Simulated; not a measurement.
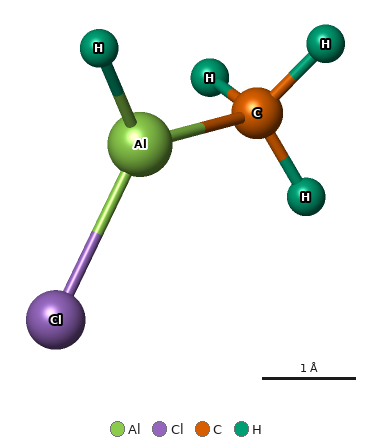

**Figure 1.** The starting structure (ball-and-stick view, seen at a tilt). Sticks mark near contacts.

## Molecular dynamics, with input and output: CH4AlCl (part 1 of 4)

The run: molecular dynamics of CH4AlCl. Method and program: RKS r2SCAN-D4/6-31G*.

It belongs to a series of runs on one base structure; here: dynamics from the start.

The program's output:
```
Engine: dft, aarch64-unknown-linux-gnu
Functional definition: r2SCAN
  parameter k0 = 0.174
  parameter k1 = 0.065
  parameter a1 = 4.9479
  exchange = r2scan_x(k0 = k0, k1 = k1, a1 = a1)
  correlation = r2scan_c
778 factors; their error is unknown
mean field evaluation 1: about -20215.0311 eV, gradient 4.8e1 eV
mean field evaluation 2: about -20210.2516 eV, gradient 5.9e1 eV
mean field evaluation 4: about -20220.5280 eV, gradient 2.0e0 eV
mean field evaluation 8: about -20220.5394 eV, gradient 3.7e-2 eV
mean field evaluation 16: about -20220.5092 eV, gradient 1.9e-5 eV
mean field -20220.50922568 eV, -743.0900080905 hartree, gradient 1.9e-5 eV, S^2 0.000000; 0 other end points of the search recorded, 0 dependent functions left out
the calculation of the forces begins
reference -20220.50923695 eV, -743.0900085046 hartree; 20, 20 occupied and 41, 41 virtual orbitals, 778 factors
md step     0: t =     0.00 fs  T =   100.0 K  F+E_penalty+E_count = -20220.53560555 eV  E_kin = 0.064630 eV  conserved = -20220.47097555 eV  (25 SCF iters)
these checks for a lower state are left out or cut short: starts, cluster_reference, orbital_swaps, neighbouring_geometries, increment
778 factors; their error is unknown
mean field -20220.50630003 eV, -743.0899005746 hartree, gradient 1.7e-5 eV, S^2 0.000000; 0 other end points of the search recorded, 0 dependent functions left out
the calculation of the forces begins
reference -20220.50631130 eV, -743.0899009887 hartree; 20, 20 occupied and 41, 41 virtual orbitals, 778 factors
md step     1: t =     0.50 fs  T =    95.6 K  F+E_penalty+E_count = -20220.53268529 eV  E_kin = 0.061785 eV  conserved = -20220.47090077 eV  (29 SCF iters)
[... from here on the SCF iterations and repeated set-up lines of each step are left out, up to the last step ...]
md step     2: t =     1.00 fs  T =    83.6 K  F+E_penalty+E_count = -20220.52480020 eV  E_kin = 0.054054 eV  conserved = -20220.47074663 eV  (29 SCF iters)
md step     3: t =     1.50 fs  T =    67.7 K  F+E_penalty+E_count = -20220.51430027 eV  E_kin = 0.043736 eV  conserved = -20220.47056421 eV  (29 SCF iters)
md step     4: t =     2.00 fs  T =    52.0 K  F+E_penalty+E_count = -20220.50402060 eV  E_kin = 0.033618 eV  conserved = -20220.47040246 eV  (29 SCF iters)
md step     5: t =     2.50 fs  T =    40.5 K  F+E_penalty+E_count = -20220.49650051 eV  E_kin = 0.026202 eV  conserved = -20220.47029854 eV  (22 SCF iters)
md step     6: t =     3.00 fs  T =    35.8 K  F+E_penalty+E_count = -20220.49338045 eV  E_kin = 0.023107 eV  conserved = -20220.47027372 eV  (21 SCF iters)
md step     7: t =     3.50 fs  T =    38.3 K  F+E_penalty+E_count = -20220.49505350 eV  E_kin = 0.024722 eV  conserved = -20220.47033211 eV  (21 SCF iters)
md step     8: t =     4.00 fs  T =    46.6 K  F+E_penalty+E_count = -20220.50059756 eV  E_kin = 0.030138 eV  conserved = -20220.47046088 eV  (29 SCF iters)
md step     9: t =     4.50 fs  T =    57.8 K  F+E_penalty+E_count = -20220.50798975 eV  E_kin = 0.037362 eV  conserved = -20220.47062997 eV  (29 SCF iters)
md step    10: t =     5.00 fs  T =    67.8 K  F+E_penalty+E_count = -20220.51459381 eV  E_kin = 0.043801 eV  conserved = -20220.47079564 eV  (28 SCF iters)
md step    11: t =     5.50 fs  T =    72.7 K  F+E_penalty+E_count = -20220.51786751 eV  E_kin = 0.046965 eV  conserved = -20220.47090623 eV  (28 SCF iters)
md step    12: t =     6.00 fs  T =    70.0 K  F+E_penalty+E_count = -20220.51617179 eV  E_kin = 0.045260 eV  conserved = -20220.47091687 eV  (29 SCF iters)
md step    13: t =     6.50 fs  T =    59.8 K  F+E_penalty+E_count = -20220.50945411 eV  E_kin = 0.038651 eV  conserved = -20220.47080881 eV  (28 SCF iters)
md step    14: t =     7.00 fs  T =    44.7 K  F+E_penalty+E_count = -20220.49950617 eV  E_kin = 0.028906 eV  conserved = -20220.47060698 eV  (28 SCF iters)
md step    15: t =     7.50 fs  T =    29.7 K  F+E_penalty+E_count = -20220.48954224 eV  E_kin = 0.019168 eV  conserved = -20220.47038179 eV  (28 SCF iters)
md step    16: t =     8.00 fs  T =    19.9 K  F+E_penalty+E_count = -20220.48309204 eV  E_kin = 0.012875 eV  conserved = -20220.47022543 eV  (29 SCF iters)
md step    17: t =     8.50 fs  T =    19.2 K  F+E_penalty+E_count = -20220.48258634 eV  E_kin = 0.012387 eV  conserved = -20220.47020780 eV  (22 SCF iters)
md step    18: t =     9.00 fs  T =    27.8 K  F+E_penalty+E_count = -20220.48829639 eV  E_kin = 0.017967 eV  conserved = -20220.47033845 eV  (27 SCF iters)
md step    19: t =     9.50 fs  T =    42.8 K  F+E_penalty+E_count = -20220.49819100 eV  E_kin = 0.027641 eV  conserved = -20220.47056073 eV  (29 SCF iters)
md step    20: t =    10.00 fs  T =    58.8 K  F+E_penalty+E_count = -20220.50879359 eV  E_kin = 0.038022 eV  conserved = -20220.47078362 eV  (29 SCF iters)
md step    21: t =    10.50 fs  T =    70.7 K  F+E_penalty+E_count = -20220.51657425 eV  E_kin = 0.045662 eV  conserved = -20220.47092691 eV  (29 SCF iters)
md step    22: t =    11.00 fs  T =    74.7 K  F+E_penalty+E_count = -20220.51919892 eV  E_kin = 0.048264 eV  conserved = -20220.47095213 eV  (29 SCF iters)
md step    23: t =    11.50 fs  T =    70.1 K  F+E_penalty+E_count = -20220.51615779 eV  E_kin = 0.045311 eV  conserved = -20220.47086690 eV  (29 SCF iters)
md step    24: t =    12.00 fs  T =    58.8 K  F+E_penalty+E_count = -20220.50868325 eV  E_kin = 0.037995 eV  conserved = -20220.47071045 eV  (29 SCF iters)
md step    25: t =    12.50 fs  T =    44.3 K  F+E_penalty+E_count = -20220.49916278 eV  E_kin = 0.028654 eV  conserved = -20220.47053341 eV  (29 SCF iters)
md step    26: t =    13.00 fs  T =    30.9 K  F+E_penalty+E_count = -20220.49034938 eV  E_kin = 0.019993 eV  conserved = -20220.47038232 eV  (29 SCF iters)
md step    27: t =    13.50 fs  T =    22.2 K  F+E_penalty+E_count = -20220.48461703 eV  E_kin = 0.014353 eV  conserved = -20220.47029124 eV  (22 SCF iters)
md step    28: t =    14.00 fs  T =    20.4 K  F+E_penalty+E_count = -20220.48340518 eV  E_kin = 0.013155 eV  conserved = -20220.47027858 eV  (22 SCF iters)
md step    29: t =    14.50 fs  T =    25.7 K  F+E_penalty+E_count = -20220.48691527 eV  E_kin = 0.016598 eV  conserved = -20220.47034622 eV  (22 SCF iters)
md step    30: t =    15.00 fs  T =    36.6 K  F+E_penalty+E_count = -20220.49407900 eV  E_kin = 0.023630 eV  conserved = -20220.47047963 eV  (29 SCF iters)
md step    31: t =    15.50 fs  T =    49.8 K  F+E_penalty+E_count = -20220.50279965 eV  E_kin = 0.032185 eV  conserved = -20220.47064816 eV  (29 SCF iters)
md step    32: t =    16.00 fs  T =    61.4 K  F+E_penalty+E_count = -20220.51045253 eV  E_kin = 0.039681 eV  conserved = -20220.47080778 eV  (29 SCF iters)
md step    33: t =    16.50 fs  T =    67.6 K  F+E_penalty+E_count = -20220.51459064 eV  E_kin = 0.043722 eV  conserved = -20220.47090870 eV  (29 SCF iters)
md step    34: t =    17.00 fs  T =    66.3 K  F+E_penalty+E_count = -20220.51372512 eV  E_kin = 0.042860 eV  conserved = -20220.47090944 eV  (29 SCF iters)
md step    35: t =    17.50 fs  T =    57.6 K  F+E_penalty+E_count = -20220.50795420 eV  E_kin = 0.037206 eV  conserved = -20220.47079558 eV  (28 SCF iters)
md step    36: t =    18.00 fs  T =    44.3 K  F+E_penalty+E_count = -20220.49915461 eV  E_kin = 0.028610 eV  conserved = -20220.47059517 eV  (28 SCF iters)
md step    37: t =    18.50 fs  T =    31.2 K  F+E_penalty+E_count = -20220.49051471 eV  E_kin = 0.020190 eV  conserved = -20220.47037821 eV  (28 SCF iters)
md step    38: t =    19.00 fs  T =    23.6 K  F+E_penalty+E_count = -20220.48543624 eV  E_kin = 0.015259 eV  conserved = -20220.47023224 eV  (26 SCF iters)
md step    39: t =    19.50 fs  T =    24.8 K  F+E_penalty+E_count = -20220.48618836 eV  E_kin = 0.016023 eV  conserved = -20220.47022165 eV  (22 SCF iters)
md step    40: t =    20.00 fs  T =    35.0 K  F+E_penalty+E_count = -20220.49293383 eV  E_kin = 0.022640 eV  conserved = -20220.47035218 eV  (22 SCF iters)
md step    41: t =    20.50 fs  T =    51.3 K  F+E_penalty+E_count = -20220.50364071 eV  E_kin = 0.033134 eV  conserved = -20220.47056819 eV  (29 SCF iters)
md step    42: t =    21.00 fs  T =    68.4 K  F+E_penalty+E_count = -20220.51492641 eV  E_kin = 0.044210 eV  conserved = -20220.47078282 eV  (29 SCF iters)
md step    43: t =    21.50 fs  T =    81.3 K  F+E_penalty+E_count = -20220.52338773 eV  E_kin = 0.052540 eV  conserved = -20220.47092027 eV  (29 SCF iters)
md step    44: t =    22.00 fs  T =    86.5 K  F+E_penalty+E_count = -20220.52678230 eV  E_kin = 0.055916 eV  conserved = -20220.47094459 eV  (29 SCF iters)
md step    45: t =    22.50 fs  T =    83.3 K  F+E_penalty+E_count = -20220.52461942 eV  E_kin = 0.053842 eV  conserved = -20220.47086289 eV  (29 SCF iters)
md step    46: t =    23.00 fs  T =    73.4 K  F+E_penalty+E_count = -20220.51808140 eV  E_kin = 0.047460 eV  conserved = -20220.47071259 eV  (29 SCF iters)
md step    47: t =    23.50 fs  T =    60.4 K  F+E_penalty+E_count = -20220.50946405 eV  E_kin = 0.039019 eV  conserved = -20220.47054206 eV  (29 SCF iters)
md step    48: t =    24.00 fs  T =    48.2 K  F+E_penalty+E_count = -20220.50141980 eV  E_kin = 0.031124 eV  conserved = -20220.47039642 eV  (29 SCF iters)
md step    49: t =    24.50 fs  T =    40.3 K  F+E_penalty+E_count = -20220.49623577 eV  E_kin = 0.026031 eV  conserved = -20220.47030927 eV  (29 SCF iters)
md step    50: t =    25.00 fs  T =    38.8 K  F+E_penalty+E_count = -20220.49528792 eV  E_kin = 0.025097 eV  conserved = -20220.47029900 eV  (22 SCF iters)
md step    51: t =    25.50 fs  T =    44.1 K  F+E_penalty+E_count = -20220.49873815 eV  E_kin = 0.028482 eV  conserved = -20220.47036789 eV  (29 SCF iters)
md step    52: t =    26.00 fs  T =    54.3 K  F+E_penalty+E_count = -20220.50549969 eV  E_kin = 0.035115 eV  conserved = -20220.47050122 eV  (29 SCF iters)
md step    53: t =    26.50 fs  T =    66.4 K  F+E_penalty+E_count = -20220.51347968 eV  E_kin = 0.042933 eV  conserved = -20220.47066790 eV  (29 SCF iters)
md step    54: t =    27.00 fs  T =    76.4 K  F+E_penalty+E_count = -20220.52008569 eV  E_kin = 0.049390 eV  conserved = -20220.47082356 eV  (29 SCF iters)
md step    55: t =    27.50 fs  T =    80.7 K  F+E_penalty+E_count = -20220.52293719 eV  E_kin = 0.052154 eV  conserved = -20220.47091832 eV  (29 SCF iters)
md step    56: t =    28.00 fs  T =    77.2 K  F+E_penalty+E_count = -20220.52064442 eV  E_kin = 0.049875 eV  conserved = -20220.47091177 eV  (28 SCF iters)
md step    57: t =    28.50 fs  T =    66.2 K  F+E_penalty+E_count = -20220.51341812 eV  E_kin = 0.042776 eV  conserved = -20220.47079202 eV  (25 SCF iters)
md step    58: t =    29.00 fs  T =    50.7 K  F+E_penalty+E_count = -20220.50322186 eV  E_kin = 0.032787 eV  conserved = -20220.47059024 eV  (29 SCF iters)
md step    59: t =    29.50 fs  T =    35.6 K  F+E_penalty+E_count = -20220.49325897 eV  E_kin = 0.023040 eV  conserved = -20220.47037836 eV  (29 SCF iters)
md step    60: t =    30.00 fs  T =    25.9 K  F+E_penalty+E_count = -20220.48684838 eV  E_kin = 0.016768 eV  conserved = -20220.47024279 eV  (28 SCF iters)
md step    61: t =    30.50 fs  T =    24.8 K  F+E_penalty+E_count = -20220.48610126 eV  E_kin = 0.016024 eV  conserved = -20220.47024240 eV  (22 SCF iters)
md step    62: t =    31.00 fs  T =    32.2 K  F+E_penalty+E_count = -20220.49102684 eV  E_kin = 0.020818 eV  conserved = -20220.47037661 eV  (23 SCF iters)
md step    63: t =    31.50 fs  T =    45.1 K  F+E_penalty+E_count = -20220.49954036 eV  E_kin = 0.029126 eV  conserved = -20220.47058594 eV  (29 SCF iters)
md step    64: t =    32.00 fs  T =    58.4 K  F+E_penalty+E_count = -20220.50836427 eV  E_kin = 0.037757 eV  conserved = -20220.47078495 eV  (29 SCF iters)
md step    65: t =    32.50 fs  T =    67.5 K  F+E_penalty+E_count = -20220.51433761 eV  E_kin = 0.043619 eV  conserved = -20220.47090363 eV  (29 SCF iters)
md step    66: t =    33.00 fs  T =    69.3 K  F+E_penalty+E_count = -20220.51551134 eV  E_kin = 0.044791 eV  conserved = -20220.47091247 eV  (29 SCF iters)
md step    67: t =    33.50 fs  T =    63.5 K  F+E_penalty+E_count = -20220.51163888 eV  E_kin = 0.041016 eV  conserved = -20220.47082288 eV  (29 SCF iters)
md step    68: t =    34.00 fs  T =    51.9 K  F+E_penalty+E_count = -20220.50403007 eV  E_kin = 0.033563 eV  conserved = -20220.47067316 eV  (29 SCF iters)
md step    69: t =    34.50 fs  T =    38.2 K  F+E_penalty+E_count = -20220.49497627 eV  E_kin = 0.024678 eV  conserved = -20220.47050979 eV  (29 SCF iters)
md step    70: t =    35.00 fs  T =    26.1 K  F+E_penalty+E_count = -20220.48702047 eV  E_kin = 0.016861 eV  conserved = -20220.47037496 eV  (29 SCF iters)
md step    71: t =    35.50 fs  T =    18.9 K  F+E_penalty+E_count = -20220.48228025 eV  E_kin = 0.012199 eV  conserved = -20220.47029940 eV  (21 SCF iters)
md step    72: t =    36.00 fs  T =    18.4 K  F+E_penalty+E_count = -20220.48194764 eV  E_kin = 0.011869 eV  conserved = -20220.47029922 eV  (21 SCF iters)
md step    73: t =    36.50 fs  T =    24.6 K  F+E_penalty+E_count = -20220.48602474 eV  E_kin = 0.015873 eV  conserved = -20220.47037478 eV  (29 SCF iters)
md step    74: t =    37.00 fs  T =    35.6 K  F+E_penalty+E_count = -20220.49332070 eV  E_kin = 0.023038 eV  conserved = -20220.47050982 eV  (29 SCF iters)
md step    75: t =    37.50 fs  T =    48.4 K  F+E_penalty+E_count = -20220.50171906 eV  E_kin = 0.031279 eV  conserved = -20220.47067226 eV  (29 SCF iters)
md step    76: t =    38.00 fs  T =    59.0 K  F+E_penalty+E_count = -20220.50869789 eV  E_kin = 0.038120 eV  conserved = -20220.47081789 eV  (26 SCF iters)
md step    77: t =    38.50 fs  T =    64.0 K  F+E_penalty+E_count = -20220.51203412 eV  E_kin = 0.041383 eV  conserved = -20220.47089945 eV  (29 SCF iters)
md step    78: t =    39.00 fs  T =    61.8 K  F+E_penalty+E_count = -20220.51054057 eV  E_kin = 0.039916 eV  conserved = -20220.47088130 eV  (28 SCF iters)
md step    79: t =    39.50 fs  T =    52.8 K  F+E_penalty+E_count = -20220.50459896 eV  E_kin = 0.034106 eV  conserved = -20220.47075778 eV  (28 SCF iters)
md step    80: t =    40.00 fs  T =    40.1 K  F+E_penalty+E_count = -20220.49621917 eV  E_kin = 0.025926 eV  conserved = -20220.47056434 eV  (29 SCF iters)
md step    81: t =    40.50 fs  T =    28.4 K  F+E_penalty+E_count = -20220.48846416 eV  E_kin = 0.018368 eV  conserved = -20220.47037200 eV  (29 SCF iters)
md step    82: t =    41.00 fs  T =    22.2 K  F+E_penalty+E_count = -20220.48434461 eV  E_kin = 0.014365 eV  conserved = -20220.47025962 eV  (29 SCF iters)
md step    83: t =    41.50 fs  T =    24.2 K  F+E_penalty+E_count = -20220.48561010 eV  E_kin = 0.015617 eV  conserved = -20220.47027560 eV  (22 SCF iters)
md step    84: t =    42.00 fs  T =    33.9 K  F+E_penalty+E_count = -20220.49201335 eV  E_kin = 0.021889 eV  conserved = -20220.47041206 eV  (28 SCF iters)
md step    85: t =    42.50 fs  T =    48.1 K  F+E_penalty+E_count = -20220.50142831 eV  E_kin = 0.031112 eV  conserved = -20220.47060992 eV  (29 SCF iters)
md step    86: t =    43.00 fs  T =    62.3 K  F+E_penalty+E_count = -20220.51074592 eV  E_kin = 0.040257 eV  conserved = -20220.47079122 eV  (29 SCF iters)
md step    87: t =    43.50 fs  T =    71.9 K  F+E_penalty+E_count = -20220.51707287 eV  E_kin = 0.046490 eV  conserved = -20220.47089511 eV  (29 SCF iters)
md step    88: t =    44.00 fs  T =    74.4 K  F+E_penalty+E_count = -20220.51868922 eV  E_kin = 0.048115 eV  conserved = -20220.47089761 eV  (29 SCF iters)
md step    89: t =    44.50 fs  T =    69.6 K  F+E_penalty+E_count = -20220.51545216 eV  E_kin = 0.044977 eV  conserved = -20220.47081035 eV  (28 SCF iters)
md step    90: t =    45.00 fs  T =    59.3 K  F+E_penalty+E_count = -20220.50864203 eV  E_kin = 0.038319 eV  conserved = -20220.47066829 eV  (30 SCF iters)
md step    91: t =    45.50 fs  T =    46.8 K  F+E_penalty+E_count = -20220.50043498 eV  E_kin = 0.030275 eV  conserved = -20220.47051379 eV  (29 SCF iters)
md step    92: t =    46.00 fs  T =    35.9 K  F+E_penalty+E_count = -20220.49323449 eV  E_kin = 0.023209 eV  conserved = -20220.47038624 eV  (29 SCF iters)
md step    93: t =    46.50 fs  T =    29.5 K  F+E_penalty+E_count = -20220.48904130 eV  E_kin = 0.019092 eV  conserved = -20220.47031485 eV  (23 SCF iters)
md step    94: t =    47.00 fs  T =    29.4 K  F+E_penalty+E_count = -20220.48897812 eV  E_kin = 0.019033 eV  conserved = -20220.47031566 eV  (22 SCF iters)
md step    95: t =    47.50 fs  T =    35.6 K  F+E_penalty+E_count = -20220.49303060 eV  E_kin = 0.023018 eV  conserved = -20220.47038916 eV  (25 SCF iters)
md step    96: t =    48.00 fs  T =    46.3 K  F+E_penalty+E_count = -20220.50004055 eV  E_kin = 0.029904 eV  conserved = -20220.47051966 eV  (29 SCF iters)
md step    97: t =    48.50 fs  T =    58.3 K  F+E_penalty+E_count = -20220.50796430 eV  E_kin = 0.037681 eV  conserved = -20220.47067586 eV  (29 SCF iters)
md step    98: t =    49.00 fs  T =    68.0 K  F+E_penalty+E_count = -20220.51438008 eV  E_kin = 0.043969 eV  conserved = -20220.47081456 eV  (28 SCF iters)
md step    99: t =    49.50 fs  T =    72.3 K  F+E_penalty+E_count = -20220.51717363 eV  E_kin = 0.046699 eV  conserved = -20220.47089020 eV  (29 SCF iters)
md step   100: t =    50.00 fs  T =    69.3 K  F+E_penalty+E_count = -20220.51524821 eV  E_kin = 0.044807 eV  conserved = -20220.47086925 eV  (28 SCF iters)
md step   101: t =    50.50 fs  T =    59.9 K  F+E_penalty+E_count = -20220.50902623 eV  E_kin = 0.038719 eV  conserved = -20220.47074746 eV  (28 SCF iters)
md step   102: t =    51.00 fs  T =    47.0 K  F+E_penalty+E_count = -20220.50048587 eV  E_kin = 0.030375 eV  conserved = -20220.47056040 eV  (28 SCF iters)
md step   103: t =    51.50 fs  T =    35.1 K  F+E_penalty+E_count = -20220.49258721 eV  E_kin = 0.022667 eV  conserved = -20220.47037681 eV  (29 SCF iters)
md step   104: t =    52.00 fs  T =    28.5 K  F+E_penalty+E_count = -20220.48820324 eV  E_kin = 0.018394 eV  conserved = -20220.47027157 eV  (29 SCF iters)
md step   105: t =    52.50 fs  T =    29.6 K  F+E_penalty+E_count = -20220.48897386 eV  E_kin = 0.019153 eV  conserved = -20220.47028911 eV  (22 SCF iters)
md step   106: t =    53.00 fs  T =    38.2 K  F+E_penalty+E_count = -20220.49462932 eV  E_kin = 0.024683 eV  conserved = -20220.47042059 eV  (29 SCF iters)
md step   107: t =    53.50 fs  T =    51.1 K  F+E_penalty+E_count = -20220.50312342 eV  E_kin = 0.032997 eV  conserved = -20220.47060945 eV  (28 SCF iters)
md step   108: t =    54.00 fs  T =    63.7 K  F+E_penalty+E_count = -20220.51148804 eV  E_kin = 0.041199 eV  conserved = -20220.47078273 eV  (28 SCF iters)
md step   109: t =    54.50 fs  T =    72.1 K  F+E_penalty+E_count = -20220.51695838 eV  E_kin = 0.046582 eV  conserved = -20220.47088337 eV  (29 SCF iters)
md step   110: t =    55.00 fs  T =    73.5 K  F+E_penalty+E_count = -20220.51787296 eV  E_kin = 0.047506 eV  conserved = -20220.47088801 eV  (29 SCF iters)
md step   111: t =    55.50 fs  T =    67.8 K  F+E_penalty+E_count = -20220.51406500 eV  E_kin = 0.043794 eV  conserved = -20220.47080636 eV  (28 SCF iters)
md step   112: t =    56.00 fs  T =    56.7 K  F+E_penalty+E_count = -20220.50673632 eV  E_kin = 0.036614 eV  conserved = -20220.47067034 eV  (29 SCF iters)
md step   113: t =    56.50 fs  T =    43.3 K  F+E_penalty+E_count = -20220.49797445 eV  E_kin = 0.028012 eV  conserved = -20220.47052008 eV  (27 SCF iters)
md step   114: t =    57.00 fs  T =    31.4 K  F+E_penalty+E_count = -20220.49012031 eV  E_kin = 0.020291 eV  conserved = -20220.47039388 eV  (30 SCF iters)
md step   115: t =    57.50 fs  T =    23.8 K  F+E_penalty+E_count = -20220.48515491 eV  E_kin = 0.015404 eV  conserved = -20220.47032112 eV  (29 SCF iters)
md step   116: t =    58.00 fs  T =    22.4 K  F+E_penalty+E_count = -20220.48422308 eV  E_kin = 0.014480 eV  conserved = -20220.47031855 eV  (22 SCF iters)
md step   117: t =    58.50 fs  T =    27.2 K  F+E_penalty+E_count = -20220.48736525 eV  E_kin = 0.017559 eV  conserved = -20220.47038725 eV  (29 SCF iters)
md step   118: t =    59.00 fs  T =    36.5 K  F+E_penalty+E_count = -20220.49350121 eV  E_kin = 0.023576 eV  conserved = -20220.47051202 eV  (29 SCF iters)
md step   119: t =    59.50 fs  T =    47.4 K  F+E_penalty+E_count = -20220.50067956 eV  E_kin = 0.030614 eV  conserved = -20220.47066219 eV  (29 SCF iters)
md step   120: t =    60.00 fs  T =    56.3 K  F+E_penalty+E_count = -20220.50657314 eV  E_kin = 0.036385 eV  conserved = -20220.47079577 eV  (28 SCF iters)
md step   121: t =    60.50 fs  T =    60.2 K  F+E_penalty+E_count = -20220.50914530 eV  E_kin = 0.038896 eV  conserved = -20220.47086897 eV  (29 SCF iters)
md step   122: t =    61.00 fs  T =    57.4 K  F+E_penalty+E_count = -20220.50733271 eV  E_kin = 0.037116 eV  conserved = -20220.47084997 eV  (28 SCF iters)
md step   123: t =    61.50 fs  T =    48.6 K  F+E_penalty+E_count = -20220.50152219 eV  E_kin = 0.031432 eV  conserved = -20220.47073498 eV  (28 SCF iters)
md step   124: t =    62.00 fs  T =    36.6 K  F+E_penalty+E_count = -20220.49358395 eV  E_kin = 0.023681 eV  conserved = -20220.47055744 eV  (29 SCF iters)
md step   125: t =    62.50 fs  T =    25.7 K  F+E_penalty+E_count = -20220.48633256 eV  E_kin = 0.016612 eV  conserved = -20220.47038156 eV  (29 SCF iters)
md step   126: t =    63.00 fs  T =    20.0 K  F+E_penalty+E_count = -20220.48252757 eV  E_kin = 0.012916 eV  conserved = -20220.47027748 eV  (28 SCF iters)
md step   127: t =    63.50 fs  T =    21.9 K  F+E_penalty+E_count = -20220.48379669 eV  E_kin = 0.014179 eV  conserved = -20220.47028824 eV  (22 SCF iters)
```

The r2SCAN-D4/6-31G* dynamics run behind this (7 atoms in its input) took 11 min on one thread of Arm Neoverse V2, with a peak memory of 0.12 GiB. Command: `dft run input.yaml --threads 1 --pin off --max-ram 2048MiB --backend cpu --events-out ev --progress --plain --runs-dir out`. The host was shared, and the program was a development build.
